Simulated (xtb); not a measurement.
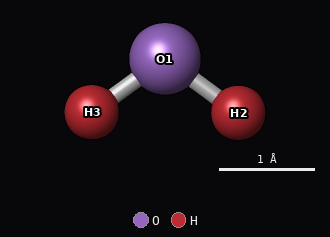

**Figure 1.** The structure (ball-and-stick view, seen on its broad side; atoms are numbered from 1 in the order of the input). Bond lengths as drawn: H–O 0.96 Å.

**Run report: H$_{2}$O, frequency calculation**

H$_{2}$O, computed with GFN2-xTB (xtb 6.7.1 later snapshot).

The geometry was optimised with GFN2-xTB.

**Input file (mol.coord)**
```
$coord
     -0.557582590332      0.368798950482     -0.258986965380  o
      0.882653278290      1.058227732529      0.598948695200  h
     -0.325070687958     -1.427026683011     -0.339961729820  h
$end
```

**File detailed.inp**
```
$chrg 0
$spin 0
$symmetry
   desy=0.05
$end
```

Hardware: 1 thread of Arm Neoverse V2, 24 GiB of memory available, shared host.

Launched with:
```bash
xtb mol.coord --input detailed.inp --gfn 2 --hess --parallel 1 > mol.out
```

**Output**
```
* xtb version 6.7.1
   ID    Z sym.   atoms
    1    8 o      1
    2    1 h      2, 3

           -------------------------------------------------
          |                Calculation Setup                |
           -------------------------------------------------

          program call               : xtb mol.coord --input detailed.inp --gfn 2 --hess --parallel 1
          coordinate file            : mol.coord
          omp threads                :                     1

           -------------------------------------------------
          |                 G F N 2 - x T B                 |
           -------------------------------------------------

      * Hamiltonian:
        H0-scaling (s, p, d)           1.850000    2.230000    2.230000
        zeta-weighting                 0.500000
      * Dispersion:
        s8                             2.700000
        a1                             0.520000
        a2                             5.000000
        s9                             5.000000
      * Repulsion:
        kExp                           1.500000    1.000000
        rExp                           1.000000
      * Coulomb:
        alpha                          2.000000
        third order                    shell-resolved
        anisotropic                    true
        a3                             3.000000
        a5                             4.000000
        cn-shift                       1.200000
        cn-exp                         4.000000
        max-rad                        5.000000

          ...................................................
          :                      SETUP                      :
          :.................................................:
          :  # basis functions                   6          :
          :  # atomic orbitals                   6          :
          :  # shells                            4          :
          :  # electrons                         8          :
          :  max. iterations                   250          :
          :  Hamiltonian                  GFN2-xTB          :
          :  restarted?                      false          :
          :  GBSA solvation                  false          :
          :  PC potential                    false          :
          :  electronic temp.          300.0000000     K    :
          :  accuracy                    1.0000000          :
          :  -> integral cutoff          0.2500000E+02      :
          :  -> integral neglect         0.1000000E-07      :
          :  -> SCF convergence          0.1000000E-05 Eh   :
          :  -> wf. convergence          0.1000000E-03 e    :
          :  Broyden damping             0.4000000          :
          :  net charge                          0          :
          :  unpaired electrons                  0          :
          ...................................................

 iter      E             dE          RMSdq      gap      omega  full diag
   1     -5.1034026 -0.510340E+01  0.425E+00   14.76       0.0  T
   2     -5.1046223 -0.121970E-02  0.246E+00   14.49       1.0  T
   3     -5.1048512 -0.228980E-03  0.375E-01   14.27       1.0  T
   4     -5.1049115 -0.602799E-04  0.866E-02   14.42       1.0  T
   5     -5.1049147 -0.315356E-05  0.519E-02   14.37       1.1  T
   6     -5.1049162 -0.151957E-05  0.109E-03   14.39      52.8  T
   7     -5.1049162 -0.325200E-09  0.838E-04   14.39      68.9  T
   8     -5.1049162 -0.411987E-09  0.194E-05   14.39    2970.0  T

   *** convergence criteria satisfied after 8 iterations ***

         #    Occupation            Energy/Eh            Energy/eV
      -------------------------------------------------------------
         1        2.0000           -0.6800873             -18.5061
         2        2.0000           -0.5683035             -15.4643
         3        2.0000           -0.5108773             -13.9017
         4        2.0000           -0.4463882             -12.1468 (HOMO)
         5                          0.0824547               2.2437 (LUMO)
         6                          0.2514944               6.8435
      -------------------------------------------------------------
                  HL-Gap            0.5288429 Eh           14.3905 eV
             Fermi-level           -0.1819667 Eh           -4.9516 eV

 SCC (total)                   0 d,  0 h,  0 min,  0.001 sec
 SCC setup                      ...        0 min,  0.000 sec (  6.825%)
 Dispersion                     ...        0 min,  0.000 sec (  2.689%)
 classical contributions        ...        0 min,  0.000 sec (  0.408%)
 integral evaluation            ...        0 min,  0.000 sec (  7.690%)
 iterations                     ...        0 min,  0.001 sec ( 65.369%)
 molecular gradient             ...        0 min,  0.000 sec (  8.668%)
 printout                       ...        0 min,  0.000 sec (  7.511%)

         :::::::::::::::::::::::::::::::::::::::::::::::::::::
         ::                     SUMMARY                     ::
         :::::::::::::::::::::::::::::::::::::::::::::::::::::
         :: total energy              -5.070544447021 Eh    ::
         :: gradient norm              0.000019785232 Eh/a0 ::
         :: HOMO-LUMO gap             14.390546881392 eV    ::
         ::.................................................::
         :: SCC energy                -5.104916196625 Eh    ::
         :: -> isotropic ES            0.031458885067 Eh    ::
         :: -> anisotropic ES          0.000395999471 Eh    ::
         :: -> anisotropic XC         -0.000881550173 Eh    ::
         :: -> dispersion             -0.000141084668 Eh    ::
         :: repulsion energy           0.034371749604 Eh    ::
         :: add. restraining           0.000000000000 Eh    ::
         :: total charge              -0.000000000000 e     ::
         :::::::::::::::::::::::::::::::::::::::::::::::::::::

           -------------------------------------------------
          |                Numerical Hessian                |
           -------------------------------------------------
step length          :   0.00500
SCC accuracy         :   0.30000
Hessian scale factor :   1.00000
frozen atoms in %    :   0.00000    0
RMS gradient         :   0.00002
estimated CPU  time      0.00 min

writing file <hessian>, containing the non-mass-weighted Hessian matrix in atomic units (Eₕ/Bohr²).

 projected vibrational frequencies (cm⁻¹)
eigval :       -0.00    -0.00     0.00     0.00     0.00     0.00
eigval :     1539.57  3643.19  3651.38
           -------------------------------------------------
          |                Property Printout                |
           -------------------------------------------------

    * Orbital Energies and Occupations

         #    Occupation            Energy/Eh            Energy/eV
      -------------------------------------------------------------
         1        2.0000           -0.6800874             -18.5061
         2        2.0000           -0.5683036             -15.4643
         3        2.0000           -0.5108775             -13.9017
         4        2.0000           -0.4463885             -12.1468 (HOMO)
         5                          0.0824546               2.2437 (LUMO)
         6                          0.2514942               6.8435
      -------------------------------------------------------------
                  HL-Gap            0.5288431 Eh           14.3906 eV
             Fermi-level           -0.1819669 Eh           -4.9516 eV

     #   Z          covCN         q      C6AA      α(0)
     1   8          1.611    -0.565    24.357     6.661
     2   1          0.805     0.282     0.776     1.384
     3   1          0.805     0.282     0.776     1.384

 Mol. C6AA /au·bohr⁶  :         44.535238
 Mol. C8AA /au·bohr⁸  :        795.736158
 Mol. α(0) /au        :          9.429120

Wiberg/Mayer (AO) data.
Molecule has the following symmetry elements: (C2) 2*(sigma)
It seems to be the C2v point group
largest (>0.10) Wiberg bond orders for each atom

 ---------------------------------------------------------------------------
     #   Z sym  total        # sym  WBO       # sym  WBO       # sym  WBO
 ---------------------------------------------------------------------------
     1   8      1.840 --     2      0.920     3      0.920
     2   1      0.920 --     1      0.920
     3   1      0.920 --     1      0.920
 ---------------------------------------------------------------------------

Topologies differ in total number of bonds
Writing topology from bond orders to xtbtopo.mol

molecular dipole:
                 x           y           z       tot (Debye)
 q only:        0.472      -0.312       0.219
   full:        0.678      -0.449       0.315       2.217
molecular quadrupole (traceless):
                xx          xy          yy          xz          yz          zz
 q only:       -0.381       0.766       0.729       0.148       0.555      -0.348
  q+dip:       -0.540       1.059       0.950       0.139       0.748      -0.410
   full:       -0.530       1.097       1.110       0.289       0.816      -0.580

           -------------------------------------------------
          |               Frequency Printout                |
           -------------------------------------------------
 projected vibrational frequencies (cm⁻¹)
eigval :       -0.00    -0.00     0.00     0.00     0.00     0.00
eigval :     1539.57  3643.19  3651.38
 reduced masses (amu)
    1:      1.10    2:      1.07    3:     15.16    4:      6.72    5:      3.44    6:      1.02
    7:      1.09    8:      1.04    9:      1.08
 IR intensities (km·mol⁻¹)
    1:    204.89    2:     54.28    3:     38.42    4:      2.45    5:     35.86    6:    139.09
    7:    133.19    8:      6.77    9:     16.62
 Raman intensities (Ä⁴*amu⁻¹)
    1:      0.00    2:      0.00    3:      0.00    4:      0.00    5:      0.00    6:      0.00
    7:      0.00    8:      0.00    9:      0.00
 output can be read by thermo (or use thermo option).
 writing <g98.out> molden fake output.
 recommended (thermochemical) frequency scaling factor: 1.0
           -------------------------------------------------
          |             Thermodynamic Functions             |
           -------------------------------------------------

c2v symmetry found (for desy threshold:  0.50E-01) used in thermo

          ...................................................
          :                      SETUP                      :
          :.................................................:
          :  # frequencies                           3      :
          :  # imaginary freq.                       0      :
          :  linear?                             false      :
          :  only rotor calc.                    false      :
          :  symmetry                              c2v      :
          :  rotational number                       2      :
          :  scaling factor                  1.0000000      :
          :  rotor cutoff                   50.0000000 cm⁻¹ :
          :  imag. cutoff                  -20.0000000 cm⁻¹ :
          :.................................................:

    mode    ω/cm⁻¹     T·S(HO)/kcal·mol⁻¹    T·S(FR)/kcal·mol⁻¹   T·S(vib)
   ------------------------------------------------------------------------
   ------------------------------------------------------------------------

   temp. (K)  partition function   enthalpy   heat capacity  entropy
                                   cal/mol     cal/K/mol   cal/K/mol   J/K/mol
 298.15  VIB   1.00                    2.615      0.065      0.010
         ROT   42.6                  888.727      2.981     10.435
         INT   42.6                  891.342      3.046     10.445
         TR   0.234E+25             1481.212      4.968     34.609
         TOT                        2372.5543     8.0140    45.0536   188.5043

       T/K    H(0)-H(T)+PV         H(T)/Eh          T*S/Eh         G(T)/Eh
   ------------------------------------------------------------------------
    298.15    0.378091E-02    0.239065E-01    0.214064E-01    0.250011E-02
   ------------------------------------------------------------------------

         :::::::::::::::::::::::::::::::::::::::::::::::::::::
         ::                  THERMODYNAMIC                  ::
         :::::::::::::::::::::::::::::::::::::::::::::::::::::
         :: total free energy          -5.068044332579 Eh   ::
         ::.................................................::
         :: total energy               -5.070544447021 Eh   ::
         :: zero point energy           0.020125637150 Eh   ::
         :: G(RRHO) w/o ZPVE           -0.017625522708 Eh   ::
         :: G(RRHO) contrib.            0.002500114442 Eh   ::
         :::::::::::::::::::::::::::::::::::::::::::::::::::::

           -------------------------------------------------
          | TOTAL ENERGY               -5.070544447021 Eh   |
          | TOTAL ENTHALPY             -5.046637903900 Eh   |
          | TOTAL FREE ENERGY          -5.068044332579 Eh   |
          | GRADIENT NORM               0.000019687969 Eh/α |
          | HOMO-LUMO GAP              14.390553669825 eV   |
           -------------------------------------------------

------------------------------------------------------------------------
------------------------------------------------------------------------
 total:
 *  cpu-time:     0 d,  0 h,  0 min,  0.011 sec
 * ratio c/w:     1.000 speedup
 SCF:
 *  cpu-time:     0 d,  0 h,  0 min,  0.001 sec
 * ratio c/w:     1.000 speedup
 analytical hessian:
 *  cpu-time:     0 d,  0 h,  0 min,  0.004 sec
 * ratio c/w:     1.000 speedup
```

**File vibspectrum**
```
$vibrational spectrum
#  mode     symmetry     wave number   IR intensity    selection rules
#                         cm**(-1)      (km*mol⁻¹)        IR
     1                      -0.00         0.00000          -
     2                      -0.00         0.00000          -
     3                       0.00         0.00000          -
     4                       0.00         0.00000          -
     5                       0.00         0.00000          -
     6                       0.00         0.00000          -
     7        a           1539.57       133.19356         YES
     8        a           3643.19         6.76730         YES
     9        a           3651.38        16.62170         YES
$end
```

**Standard error**
```
normal termination of xtb
```

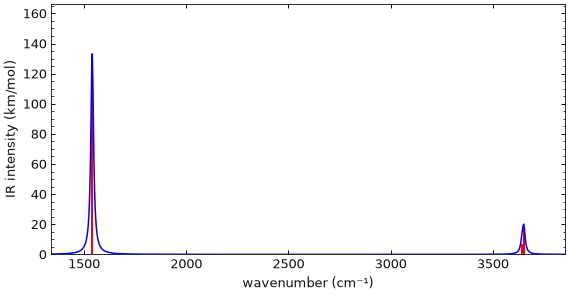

**Figure 2.** Harmonic infrared spectrum, unscaled: sticks (degenerate modes added up, dark ones marked on the axis) with a Lorentzian envelope of 16 cm⁻¹ full width, scaled to the tallest stick. 3 modes from 1540 to 3651 cm⁻¹, none imaginary. The strongest line is at 1540 cm⁻¹ (133 km/mol). All modes, in cm⁻¹ (km/mol): 1540 (133), 3643 (6.8), 3651 (16.6).

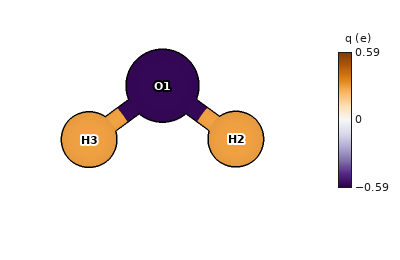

**Figure 3.** Mulliken charges, as the colour of each atom (ball-and-stick view, seen on its broad side; atoms are numbered from 1 in the order of the input). By element: O −0.56 and H +0.28 e.

**Key numbers**

```json
{"quantity": "outcome", "value": "converged"}
{"quantity": "electrons treated", "value": "8"}
{"quantity": "total energy", "value": "−5.070544 hartree"}
{"quantity": "dispersion energy", "value": "−0.000141 hartree"}
{"quantity": "basis functions", "value": "6"}
{"quantity": "HOMO", "value": "−12.15 eV"}
{"quantity": "LUMO", "value": "2.24 eV"}
{"quantity": "zero-point energy", "value": "0.020126 hartree"}
{"quantity": "dipole moment", "value": "2.22 D"}
{"quantity": "wavenumbers, lowest and highest", "value": "1540 and 3651 cm⁻¹"}
{"quantity": "peak memory", "value": "0.071 GiB"}
```

Settings noted for this run: method = gfn2-xtb; task = frequencies; x = {"symmetry_threshold": 0.05}; geo = {"prev": "A"}.
